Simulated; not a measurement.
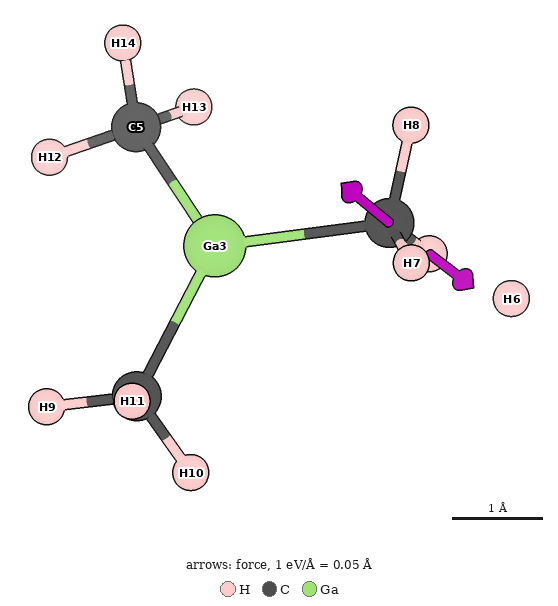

Starting geometry of C3H10Ga (multiplicity 2) (started from a transition state, displaced along its imaginary mode) with the computed forces as purple arrows. The picture is a ball-and-stick view, seen at a tilt.

All numbers below come from UKS PBE0-D4/def2-TZVP.

The input:
```yaml
crystal:
  periodic: [false, false, false]
  atoms:
    - {symbol: H, position_ang: [0.585945, -2.013974, -0.163192]}
    - {symbol: C, position_ang: [1.084807, -1.402718, 0.105300]}
    - {symbol: Ga, position_ang: [0.024049, 0.313209, 0.060060]}
    - {symbol: C, position_ang: [-1.075282, 0.772934, 1.638327]}
    - {symbol: C, position_ang: [-0.052697, 1.326282, -1.636385]}
    - {symbol: H, position_ang: [-0.032771, -3.156356, -0.543528]}
    - {symbol: H, position_ang: [1.477037, -1.600663, 1.134038]}
    - {symbol: H, position_ang: [2.004930, -1.315709, -0.536046]}
    - {symbol: H, position_ang: [-1.722499, 1.635804, 1.474639]}
    - {symbol: H, position_ang: [-1.702400, -0.082475, 1.908811]}
    - {symbol: H, position_ang: [-0.436714, 0.978152, 2.502391]}
    - {symbol: H, position_ang: [-0.826241, 2.095999, -1.640508]}
    - {symbol: H, position_ang: [-0.238102, 0.641935, -2.469969]}
    - {symbol: H, position_ang: [0.909939, 1.807581, -1.833835]}
basis:
  gaussian: {orbitals: def2-TZVP}
magnetization: {spin_polarized: true, initial_magnetization: 1}
hamiltonian: {xc: pbe0, dispersion: d4}
relax: {f_tol: 0.005, max_steps: 200}
```

Launched with:
```bash
dft run in.yaml --threads 4 --pin off --events-out ev --progress --plain --max-ram 46080MiB --backend cuda --devices 0, --max-vram 37GiB
```

Q: What follows when this structure is relaxed?

A: It isn't relaxed: the largest force vector, on C2, is 21.13 eV/Å. The final displacements have little in common with the starting forces (cosine between the two patterns −0.07). After 68 accepted moves (73 points after the start) the energy has fallen by 64.7 kcal/mol. The largest force component goes from 15 to 0.0023 eV/Å. The line search rejected the trial steps at points 13, 44, 57, 61, 72 of the run, counted from 0. The atom that moves furthest after the best rigid fit is H6 (2.37 Å). By element the largest moves are H 2.37 Å, Ga 1.08 Å, C 0.30 Å. Near-neighbour distances that change, for instance: Ga3–H6 3.522 → 1.585 Å, Ga3–C5 1.977 → 2.536 Å, H1–C2 0.833 → 1.092 Å, C2–Ga3 2.018 → 1.981 Å. New bonds form: Ga3–H6 (3.52 → 1.58 Å). Among the angles between lasting bonds that change: H13–C5–H14 106.7° → 119.0°, H12–C5–H14 108.2° → 119.0°, H12–C5–H13 108.5° → 118.9°. Among other motions, groups turn about C2–Ga3 by about 115°, Ga3–C4 by about 30°. The run took about 120 s of wall time on a shared GPU.

Hardware: one NVIDIA H100 GPU, with 4 threads of AMD EPYC 7R13. The host and GPU were shared, and the program was a development build.
